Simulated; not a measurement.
# SnOs2: one candidate structure, part 2 of 4

Where does SnOs2 go from the start given, AlB2 type (P6/mmm, No. 191)?

DFT PBE, scalar-relativistic, plane waves, PAW. Earlier steps stand in the parts before.

## 3. Rough relaxation on the coarse mesh

input.yaml reads:

```yaml
crystal:
  lattice:
    - [3.7441883474, 0.0, 0.0]
    - [-1.8720941737, 3.2425622255, 0.0]
    - [0.0, 0.0, 4.0427282821]
  atoms:
    - { symbol: Sn, position: [0.0, 0.0, 0.0] }
    - { symbol: Os, position: [0.3333333333, 0.6666666667, 0.5] }
    - { symbol: Os, position: [0.6666666667, 0.3333333333, 0.5] }
basis:
  ecutwfc: 420
kpoints:
  mp_grid: { grid: [6, 6, 4] }
hamiltonian:
  xc: pbe
scf:
  occupations: { method: gaussian, width: 0.1 }
  lower_state_search: "off"
output:
  forces: true
  stress: true
  eigenvalues: true
relax:
  adjacent_minimum: "off"
  f_tol: 0.04
  max_steps: 70
  cell: { stress_tol: 0.4 }
```

Command:

```
dft run input.yaml --threads 1 --pin off --max-ram 2560MiB --backend cpu --events-out ev --progress --plain --runs-dir out
```

Standard output:

```text
Warning: RAYON_NUM_THREADS=1 ignored (pool sized by the plan → 1); use --threads N
Engine: dft, aarch64-unknown-linux-gnu
Pseudopotentials: kind: paw
Pseudopotential: Sn, paw, valence charge 14, recommended cutoff 420 eV (normal), Sn.paw
Pseudopotential: Os, paw, valence charge 16, recommended cutoff 420 eV (normal), Os.paw
Functional definition: PBE
  parameter kappa = 0.804
  parameter beta = 0.06672455060314922
  exchange = pbe_x(kappa = kappa, mu = beta*pi^2/3)
  correlation = pbe_c(beta = beta)
Crystal: 3 atoms, lattice volume = 49.082 Å³
Basis set: ecut = 420 eV, 973 PW (Γ), exchange–correlation on 54×54×60 points (8 copies of the dense FFT grid, shifted against one another)
Bands: 28, of which v1, the nominal top of the filled ones, is band 23 counted from 1 (22 counted from 0)
Symmetry: 24 space group operations
Space group: P6/mmm (ITA 191), of the structure as read, at distance tolerance 3.7e-5 Å
k-points: 21 of 144
Non-local potential: Sn, projectors of the file, l = 0: 2, l = 1: 2, l = 2: 2, l = 3: 2
Non-local potential: Os, projectors of the file, l = 0: 3, l = 1: 2, l = 2: 2, l = 3: 1
PAW form: soft (Blöchl's): semilocal exchange-correlation on the pseudo side does not see the compensation charge
PAW one-centre angular grid: Sn, 590 points (default); XC on 64 Gauss nodes
PAW one-centre angular grid: Os, 590 points (default); XC on 64 Gauss nodes
Initial density: superposition of atomic densities (neutral atoms: chi_scale 0, normalization atom), corrected by the library's trained network
Initial wavefunctions: pseudopotential atomic-orbital guess
Functional: x = pbe(κ = 0.804, μ = 0.2195149727645171), c = pbe(β = 0.06672455060314922)
SCF iter   1: F=—  HF=-28787.305198 eV  |F-HF|=—  |Δ(HF+E_count)|=         —  Δρ=1.76e-2  dr2=1.47e-1  ethr=1.77e-3  ⟨swp⟩=5.8  Hψ=2363  notcnv=0
preconditioner: auto → Kerker (q_TF=auto, 2.699 Å⁻¹)  [metal: Δε(μ)=0.077 eV  Ē_g=13.239 eV  σ=0.100 eV  W_gap=0.40  n_scr=20 (ndim 8)  ℏωp=29.0 eV  f_vac=0.000  D(μ)=3.13/eV (n_scr^D=28)]
SCF iter   2: F=—  HF=-28787.271238 eV  |F-HF|=—  |Δ(HF+E_count)|=   3.40e-2  Δρ=1.01e-2  dr2=5.68e-2  ethr=3.19e-4  ⟨swp⟩=1.1  Hψ=759  notcnv=0
SCF iter   3: F=—  HF=-28787.251427 eV  |F-HF|=—  |Δ(HF+E_count)|=   1.98e-2  Δρ=1.68e-3  dr2=1.23e-3  ethr=1.23e-4  ⟨swp⟩=2.0  Hψ=802  notcnv=0
SCF iter   4: F=—  HF=-28787.251201 eV  |F-HF|=—  |Δ(HF+E_count)|=   2.27e-4  Δρ=4.71e-4  dr2=1.37e-4  ethr=2.68e-6  ⟨swp⟩=2.0  Hψ=827  notcnv=0  defer=1
SCF iter   5: F=—  HF=-28787.251156 eV  |F-HF|=—  |Δ(HF+E_count)|=   4.46e-5  Δρ=1.27e-4  dr2=6.05e-6  ethr=2.98e-7  ⟨swp⟩=2.0  Hψ=790  notcnv=0  defer=1
SCF iter   6: F=—  HF=-28787.251151 eV  |F-HF|=—  |Δ(HF+E_count)|=   5.10e-6  Δρ=2.53e-5  dr2=3.00e-7  ethr=1.32e-8  ⟨swp⟩=2.5  Hψ=862  notcnv=0  defer=2
SCF iter   7: F=-28787.251151 eV  HF=-28787.251151 eV  |F-HF|=2.42e-9  |Δ(HF+E_count)|=   3.25e-8  Δρ=7.91e-6  dr2=2.00e-8  ethr=2.17e-10  ⟨swp⟩=7.5  Hψ=2403  notcnv=0
SCF 1 converged in 7 iterations: F = -28787.251151 eV  dr2 = 2.00e-8
relax step   1: F+E_penalty+E_count = -28787.25115090 eV  Δ(F+E_penalty+E_count) = +0.000e0 eV  max|allowed force component| = 4.441e-16 eV/Å  Δτ_max = 0.0000 Å  P = +79.100 GPa  Ω = 49.082 Å³  (7 SCF iters, dr2 threshold 1.00e-7 eV, accepted)
Crystal: 3 atoms, lattice volume = 54.359 Å³
Basis set: ecut = 420 eV, 1105 PW (Γ), exchange–correlation on 54×54×60 points (8 copies of the dense FFT grid, shifted against one another)
Initial density: handed on by an earlier stage of this run
Initial wavefunctions: those handed on with the density
iter 1 solved again at ethr=2.25e-4 eV; its pass at ethr=3.10e-3 eV (dr2=1.03e-1 eV) is discarded
SCF iter   1: F=—  HF=-28789.643590 eV  |F-HF|=—  |Δ(HF+E_count)|=         —  Δρ=9.98e-3  dr2=1.03e-1  ethr=2.25e-4  ⟨swp⟩=1.0  Hψ=3301  notcnv=0
preconditioner: auto → Kerker (q_TF=auto, 2.653 Å⁻¹)  [metal: Δε(μ)=0.090 eV  Ē_g=12.563 eV  σ=0.100 eV  W_gap=0.46  n_scr=20 (ndim 8)  ℏωp=27.6 eV  f_vac=0.000  D(μ)=2.73/eV (n_scr^D=20)]
SCF iter   2: F=—  HF=-28789.631626 eV  |F-HF|=—  |Δ(HF+E_count)|=   1.20e-2  Δρ=5.59e-3  dr2=3.60e-2  ethr=2.24e-4  ⟨swp⟩=1.0  Hψ=588  notcnv=0
SCF iter   3: F=—  HF=-28789.624823 eV  |F-HF|=—  |Δ(HF+E_count)|=   6.80e-3  Δρ=9.39e-4  dr2=6.58e-4  ethr=7.82e-5  ⟨swp⟩=2.0  Hψ=746  notcnv=0
SCF iter   4: F=—  HF=-28789.624723 eV  |F-HF|=—  |Δ(HF+E_count)|=   1.00e-4  Δρ=1.88e-4  dr2=2.89e-5  ethr=1.43e-6  ⟨swp⟩=2.3  Hψ=910  notcnv=0
SCF iter   5: F=—  HF=-28789.624733 eV  |F-HF|=—  |Δ(HF+E_count)|=   1.02e-5  Δρ=5.31e-5  dr2=1.69e-6  ethr=6.28e-8  ⟨swp⟩=2.0  Hψ=761  notcnv=0
SCF iter   6: F=-28789.624733 eV  HF=-28789.624733 eV  |F-HF|=2.90e-8  |Δ(HF+E_count)|=   3.90e-8  Δρ=9.93e-6  dr2=7.67e-8  ethr=6.52e-10  ⟨swp⟩=6.0  Hψ=2375  notcnv=0
SCF 2 converged in 6 iterations: F = -28789.624733 eV  dr2 = 7.67e-8
relax step   2: F+E_penalty+E_count = -28789.62473291 eV  Δ(F+E_penalty+E_count) = -2.374e0 eV  max|allowed force component| = 7.463e-16 eV/Å  Δτ_max = 0.0000 Å  P = +32.516 GPa  Ω = 54.359 Å³  energy of the carried Pulay correction = -3.195e-3 eV  (6 SCF iters, dr2 threshold 3.00e-7 eV, accepted)
Crystal: 3 atoms, lattice volume = 56.442 Å³
Basis set: ecut = 420 eV, 1117 PW (Γ), exchange–correlation on 54×54×60 points (8 copies of the dense FFT grid, shifted against one another)
iter 1 solved again at ethr=8.52e-5 eV; its pass at ethr=3.10e-3 eV (dr2=3.92e-2 eV) is discarded
SCF iter   1: F=—  HF=-28790.557002 eV  |F-HF|=—  |Δ(HF+E_count)|=         —  Δρ=7.91e-3  dr2=3.85e-2  ethr=8.52e-5  ⟨swp⟩=1.0  Hψ=3216  notcnv=0
preconditioner: auto → Kerker (q_TF=auto, 2.637 Å⁻¹)  [metal: Δε(μ)=0.055 eV  Ē_g=12.136 eV  σ=0.100 eV  W_gap=0.29  n_scr=20 (ndim 8)  ℏωp=27.1 eV  f_vac=0.000  D(μ)=2.29/eV (n_scr^D=20)]
SCF iter   2: F=—  HF=-28790.554371 eV  |F-HF|=—  |Δ(HF+E_count)|=   2.63e-3  Δρ=4.56e-3  dr2=1.37e-2  ethr=8.37e-5  ⟨swp⟩=1.0  Hψ=588  notcnv=0
SCF iter   3: F=—  HF=-28790.552970 eV  |F-HF|=—  |Δ(HF+E_count)|=   1.40e-3  Δρ=6.87e-4  dr2=2.70e-4  ethr=2.97e-5  ⟨swp⟩=2.0  Hψ=742  notcnv=0
SCF iter   4: F=—  HF=-28790.552970 eV  |F-HF|=—  |Δ(HF+E_count)|=   1.12e-7  Δρ=1.68e-4  dr2=2.08e-5  ethr=5.88e-7  ⟨swp⟩=2.7  Hψ=1021  notcnv=0
SCF iter   5: F=—  HF=-28790.552969 eV  |F-HF|=—  |Δ(HF+E_count)|=   1.16e-6  Δρ=6.16e-5  dr2=1.86e-6  ethr=4.52e-8  ⟨swp⟩=2.0  Hψ=895  notcnv=0
SCF iter   6: F=-28790.552969 eV  HF=-28790.552969 eV  |F-HF|=1.65e-8  |Δ(HF+E_count)|=   1.53e-7  Δρ=1.40e-5  dr2=1.22e-7  ethr=6.52e-10  ⟨swp⟩=6.8  Hψ=2377  notcnv=0
SCF 3 converged in 6 iterations: F = -28790.552969 eV  dr2 = 1.22e-7
relax step   3: F+E_penalty+E_count = -28790.55296905 eV  Δ(F+E_penalty+E_count) = -9.282e-1 eV  max|allowed force component| = 9.560e-17 eV/Å  Δτ_max = 0.0000 Å  P = +10.139 GPa  Ω = 56.442 Å³  energy of the carried Pulay correction = -4.302e-3 eV  (6 SCF iters, dr2 threshold 3.00e-7 eV, accepted)
[... from here on, the SCF cycles and remarks between the steps are left out ...]
relax step   4: F+E_penalty+E_count = -28790.72873492 eV  Δ(F+E_penalty+E_count) = -1.758e-1 eV  max|allowed force component| = 6.476e-17 eV/Å  Δτ_max = 0.0000 Å  P = +2.217 GPa  Ω = 56.694 Å³  energy of the carried Pulay correction = -4.392e-3 eV  (6 SCF iters, dr2 threshold 3.00e-7 eV, accepted)
relax step   5: F+E_penalty+E_count = -28790.78845579 eV  Δ(F+E_penalty+E_count) = -5.972e-2 eV  max|allowed force component| = 1.419e-16 eV/Å  Δτ_max = 0.0000 Å  P = -0.466 GPa  Ω = 55.528 Å³  energy of the carried Pulay correction = -3.688e-3 eV  (6 SCF iters, dr2 threshold 3.00e-7 eV, accepted)
relax step   6: F+E_penalty+E_count = -28790.93140281 eV  Δ(F+E_penalty+E_count) = -1.429e-1 eV  max|allowed force component| = 6.476e-17 eV/Å  Δτ_max = 0.0000 Å  P = -1.356 GPa  Ω = 53.704 Å³  energy of the carried Pulay correction = -2.587e-3 eV  (6 SCF iters, dr2 threshold 3.00e-7 eV, accepted)
relax step   7: F+E_penalty+E_count = -28791.08630938 eV  Δ(F+E_penalty+E_count) = -1.549e-1 eV  max|allowed force component| = 1.573e-16 eV/Å  Δτ_max = 0.0000 Å  P = -0.995 GPa  Ω = 51.666 Å³  energy of the carried Pulay correction = -1.320e-3 eV  (6 SCF iters, dr2 threshold 3.00e-7 eV, accepted)
relax step   8: F+E_penalty+E_count = -28791.05178896 eV  Δ(F+E_penalty+E_count) = +3.452e-2 eV  max|allowed force component| = 1.295e-16 eV/Å  Δτ_max = 0.0000 Å  P = +3.447 GPa  Ω = 49.455 Å³  energy of the carried Pulay correction = +1.044e-4 eV  (6 SCF iters, dr2 threshold 3.00e-7 eV, rejected (line search))
relax step   9: F+E_penalty+E_count = -28791.10373877 eV  Δ(F+E_penalty+E_count) = -1.743e-2 eV  max|allowed force component| = 7.093e-17 eV/Å  Δτ_max = 0.0000 Å  P = -0.295 GPa  Ω = 50.855 Å³  energy of the carried Pulay correction = -8.010e-4 eV  (7 SCF iters, accepted)
relax step  10: F+E_penalty+E_count = -28791.10395175 eV  Δ(F+E_penalty+E_count) = -2.130e-4 eV  max|allowed force component| = 1.573e-16 eV/Å  Δτ_max = 0.0000 Å  P = +0.563 GPa  Ω = 50.743 Å³  energy of the carried Pulay correction = -7.341e-4 eV  (6 SCF iters, dr2 threshold 3.00e-7 eV, accepted)
relax step  11: F+E_penalty+E_count = -28791.10408612 eV  Δ(F+E_penalty+E_count) = -1.344e-4 eV  max|allowed force component| = 6.168e-17 eV/Å  Δτ_max = 0.0000 Å  P = +0.001 GPa  Ω = 50.861 Å³  energy of the carried Pulay correction = -8.069e-4 eV  (6 SCF iters, dr2 threshold 3.00e-7 eV, accepted)
relax step  12: F+E_penalty+E_count = -28791.15836910 eV  Δ(F+E_penalty+E_count) = -5.428e-2 eV  max|allowed force component| = 7.401e-17 eV/Å  Δτ_max = 0.0000 Å  P = +1.778 GPa  Ω = 50.861 Å³  stress off target by 2.65e0 GPa  SCF on the basis re-selected at this cell (its energy is not comparable with the rows above)  (6 SCF iters)
relax step  13: F+E_penalty+E_count = -28791.16206437 eV  Δ(F+E_penalty+E_count) = -3.695e-3 eV  max|allowed force component| = 3.855e-17 eV/Å  Δτ_max = 0.0000 Å  P = +0.235 GPa  Ω = 51.097 Å³  energy of the carried Pulay correction = -1.440e-4 eV  (6 SCF iters, dr2 threshold 3.00e-7 eV, accepted)
iter 1 solved again at ethr=5.33e-8 eV; its pass at ethr=3.10e-3 eV (dr2=2.45e-5 eV) is discarded
SCF iter   1: F=—  HF=-28791.162207 eV  |F-HF|=—  |Δ(HF+E_count)|=         —  Δρ=1.22e-4  dr2=1.74e-7  ethr=5.33e-8  ⟨swp⟩=3.4  Hψ=3679  notcnv=0
preconditioner: auto → Resta (q_TF=auto, 2.681 Å⁻¹)  ε∞=6.2  [insulator: Δε(μ)=0.122 eV  Ē_g=12.497 eV  σ=0.100 eV  W_gap=0.61  n_scr=20 (ndim 8)  ℏωp=28.5 eV  f_vac=0.000  D(μ)=2.76/eV (n_scr^D=26)  ε∞_Penn≈6.2]
SCF iter   2: F=—  HF=-28791.162211 eV  |F-HF|=—  |Δ(HF+E_count)|=   4.39e-6  Δρ=6.17e-5  dr2=4.46e-8  ethr=3.79e-10  ⟨swp⟩=2.1  Hψ=931  notcnv=0
iter 3 did not close the SCF: its close was put off for the readings that it lacked (scf_convergence_deferred on its scf_iter line)
SCF iter   3: F=-28791.162216 eV  HF=-28791.162216 eV  |F-HF|=4.66e-10  |Δ(HF+E_count)|=   4.64e-6  Δρ=8.89e-7  dr2=1.81e-10  ethr=9.69e-11  ⟨swp⟩=1.0  Hψ=588  notcnv=0
iter 4 did not close the SCF: its close was put off for the readings that it lacked (scf_convergence_deferred on its scf_iter line)
SCF iter   4: F=-28791.162216 eV  HF=-28791.162216 eV  |F-HF|=1.09e-11  |Δ(HF+E_count)|=  6.00e-10  Δρ=2.29e-7  dr2=1.99e-11  ethr=1.00e-12  ⟨swp⟩=2.1  Hψ=915  notcnv=0
iter 5 did not close the SCF: its close was put off for the readings that it lacked (scf_convergence_deferred on its scf_iter line)
SCF iter   5: F=-28791.162216 eV  HF=-28791.162216 eV  |F-HF|=3.64e-12  |Δ(HF+E_count)|=  1.46e-11  Δρ=3.64e-8  dr2=3.52e-13  ethr=1.00e-12  ⟨swp⟩=1.0  Hψ=588  notcnv=0
iter 6 did not close the SCF: its close was put off for the readings that it lacked (scf_convergence_deferred on its scf_iter line)
SCF iter   6: F=-28791.162216 eV  HF=-28791.162216 eV  |F-HF|=1.09e-11  |Δ(HF+E_count)|=  1.46e-11  Δρ=9.02e-9  dr2=4.76e-14  ethr=1.00e-12  ⟨swp⟩=1.0  Hψ=588  notcnv=0
SCF iter   7: F=-28791.162216 eV  HF=-28791.162216 eV  |F-HF|=0.00e0  |Δ(HF+E_count)|=  1.09e-11  Δρ=2.84e-9  dr2=2.57e-15  ethr=1.00e-12  ⟨swp⟩=1.0  Hψ=1260  notcnv=0
SCF 14 converged in 7 iterations: F = -28791.162216 eV  dr2 = 2.57e-15
relax step  14: F+E_penalty+E_count = -28791.16221575 eV  Δ(F+E_penalty+E_count) = -1.514e-4 eV  max|allowed force component| = 3.701e-17 eV/Å  Δτ_max = 0.0000 Å  P = +0.229 GPa  Ω = 51.097 Å³  stress off target by 3.43e-1 GPa  SCF on the basis re-selected at this cell (its energy is not comparable with the rows above)  (7 SCF iters)
basis re-selected at this cell: Δ(F+E_penalty+E_count) = -1.514e-4 eV, ΔP = -0.005 GPa vs the last step (what re-selecting the basis moved, of the pressure what is left beyond the Pulay correction that the steps carried, after the strain that the cell walked since its last selection, with what the two solves' SCF thresholds leave and, on support functions, any second-order correction that the steps lacked; it is no measure of the basis error at this ecutwfc). This SCF's stress stands 3.43e-1 GPa from its target on what of the cell is left free (relax.cell.stress_tol is 4.00e-1 GPa) and its largest allowed force component is 3.70e-17 eV/Å (relax.f_tol is 4.00e-2 eV/Å): within both
SCF converged after 7 iterations
Free energy (F): -28791.162216 eV
Harris-Foulkes:  -28791.162216 eV  (|F-HF|=0.00e0)
Internal energy: -28791.148397 eV  (E = F + TS)
E sigma→0 (E₀):  -28791.155306 eV
Entropy (-TS):   -0.013819 eV (-4.606 meV/atom)
Fermi energy:    20.243165 eV
--- Per-component energies (eV) ---
  E_band       = -256.073792
  E_kinetic    = 1316.034082
  E_local      = -2546.808412  (includes V_loc(G=0)·N_el)
  E_nonlocal   = -34.057085
  E_hartree    = 1227.717150
  E_xc         = -914.251519
  E_vxc        = -662.430268  (∫ρ·V_xc dr)
  E_paw        = -22166.301635  (= ΣΔE_a)
  E_vpaw       = -784.246264  (= ΣTr[D̂ρ^β])
  E_aug_tail   = -0.000149  (compensation charges beyond the density's cutoff)
  E_ewald      = -5673.480831
  E_smearing   = -0.013819  (= −TS)
  E_closure    = 0.000000  (closes the sum)
  Σ components = -28791.162216   (vs F -28791.162216, Δ=0.00e0)
--- Forces (eV/Å), atoms counted from 1 ---
  atom   1  Sn     0.00000000    -0.00000000     0.00000000
  atom   2  Os    -0.00000000    -0.00000000     0.00000000
  atom   3  Os    -0.00000000     0.00000000    -0.00000000
  max |Σ_I F_I| component: 9.25e-18 eV/Å
--- Stress (GPa, compression-positive) ---
        0.343350       0.000000      -0.000000
        0.000000       0.343350      -0.000000
       -0.000000      -0.000000       0.001645
  P = ⅓ Tr σ = 0.2294 GPa (2.294 kbar)
--- Band table (eV; the first three rows and the last of 21) ---
  k-point 0: bands = ["-65.8553", "-65.7385", "-25.6974", "-25.6974", "-25.1403", "-24.9927", "-24.9927", "-24.9763", "-1.9168", "-1.6466", "-1.6466", "-1.6453", "-1.6453", "8.2392", "15.3483", "15.3483", "15.6176", "17.5207", "17.5267", "17.5267", "18.2588", "18.2588", "20.4951", "20.7042", "20.7042", "24.5365", "24.5365", "24.9147"]
  k-point 1: bands = ["-65.8524", "-65.7358", "-25.6887", "-25.6887", "-25.2239", "-25.0492", "-24.9869", "-24.9869", "-1.7377", "-1.7169", "-1.7169", "-1.6455", "-1.6455", "9.3787", "15.6818", "16.0098", "16.0098", "16.7685", "16.7685", "17.9762", "17.9762", "19.3441", "19.4730", "19.4730", "20.5274", "22.2441", "25.7123", "25.7123"]
  k-point 2: bands = ["-65.8494", "-65.7330", "-25.6799", "-25.6799", "-25.3064", "-25.1213", "-24.9810", "-24.9810", "-1.7859", "-1.7859", "-1.6458", "-1.6458", "-1.5562", "12.0978", "12.9634", "16.0082", "16.0082", "17.5218", "17.5218", "17.6407", "17.6407", "18.0069", "18.0069", "20.9040", "22.4385", "24.4194", "25.2514", "25.8910"]
  k-point 20: bands = ["-65.7914", "-65.7914", "-25.7651", "-25.3347", "-25.3347", "-25.2139", "-25.2139", "-24.8896", "-1.7867", "-1.7867", "-1.6269", "-1.6269", "-1.5516", "12.2686", "13.7120", "15.3591", "15.3591", "16.2142", "16.2142", "18.3536", "19.7241", "19.9747", "19.9747", "20.2995", "22.5769", "22.5769", "22.7664", "22.8651"]
--- Relaxed structure (12 steps of the walk, 11 accepted, 2 SCFs on fresh bases) ---
  F+E_penalty+E_count = -28791.16221575 eV   max|allowed force component| = 3.701e-17 eV/Å   (the final SCF, on the basis selected at the relaxed cell)
  cell:  # Å, volume = 51.0972 Å³
    - [4.390836358092862, 3.0199139173608665e-33, -1.5427821099560947e-33]
    - [-2.195418179046431, 3.8025758299687644, -4.217363515710863e-18]
    - [-1.5240248806415962e-33, -5.258080978997836e-18, 3.0603567987477556]
  atoms:
    - { symbol: Sn, position: [-1.9454237282402047e-34, -3.01926168359241e-34, 0.0] }
    - { symbol: Os, position: [0.33333333333333337, 0.6666666666666667, 0.5000000000000001] }
    - { symbol: Os, position: [0.6666666666666667, 0.33333333333333337, 0.5000000000000001] }
```

It took 30 s on 1 thread of Arm Neoverse V1, shared host; peak memory 0.33 GiB.

Step by step:

| step | E - E(step 1) (eV/cell) | largest force component (eV/Å) | pressure (GPa) | volume (Å³) |
| --- | --- | --- | --- | --- |
| 1 | 0.0000 | 0.0000 | 79.10 | 49.08 |
| 2 | -2.3736 | 0.0000 | 32.52 | 54.36 |
| 3 | -3.3018 | 0.0000 | 10.14 | 56.44 |
| 4 | -3.4776 | 0.0000 | 2.22 | 56.69 |
| 5 | -3.5373 | 0.0000 | -0.47 | 55.53 |
| 6 | -3.6803 | 0.0000 | -1.36 | 53.70 |
| 7 | -3.8352 | 0.0000 | -1.00 | 51.67 |
| 8 | -3.8006 | 0.0000 | 3.45 | 49.45 |
| 9 | -3.8526 | 0.0000 | -0.30 | 50.86 |
| 10 | -3.8528 | 0.0000 | 0.56 | 50.74 |
| 11 | -3.8529 | 0.0000 | 0.00 | 50.86 |
| 12 | -3.9072 | 0.0000 | 1.78 | 50.86 |
| 13 | -3.9109 | 0.0000 | 0.23 | 51.10 |
| 14 | -3.9111 | 0.0000 | 0.23 | 51.10 |

Step 1 is the start. Steps 12, 14 each repeat the geometry before them on a plane-wave basis chosen anew, so the energy can jump there without any move. Step 8 was tried and not accepted.

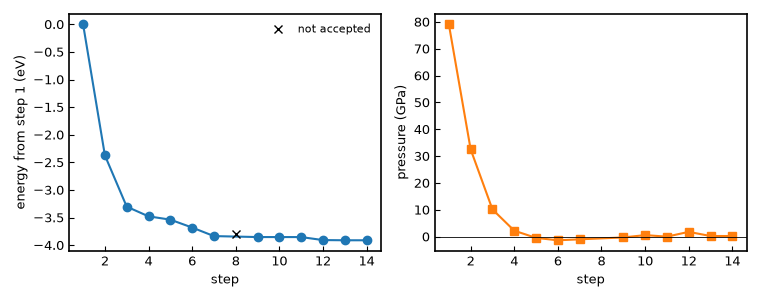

Energy and pressure along the relaxation.

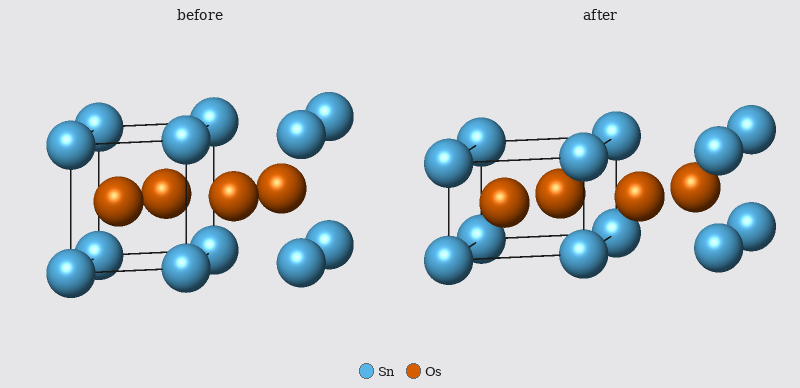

Before and after, at one scale.

|  | before | after | change |
| --- | --- | --- | --- |
| a (Å) | 3.744 | 4.391 | +17.3 % |
| b (Å) | 3.744 | 4.391 | +17.3 % |
| c (Å) | 4.043 | 3.060 | -24.3 % |
| volume (Å³/atom) | 16.36 | 17.03 | +4.1 % |
| shortest distance (Å) | 2.162 | 2.535 | +17.3 % |
| space group (0.01 Å) | P6/mmm | P6/mmm | same |

Forces and stress were held to the start's 24 operations: a distortion of lower symmetry was not tested.

(Continued in part 3 of 4.)
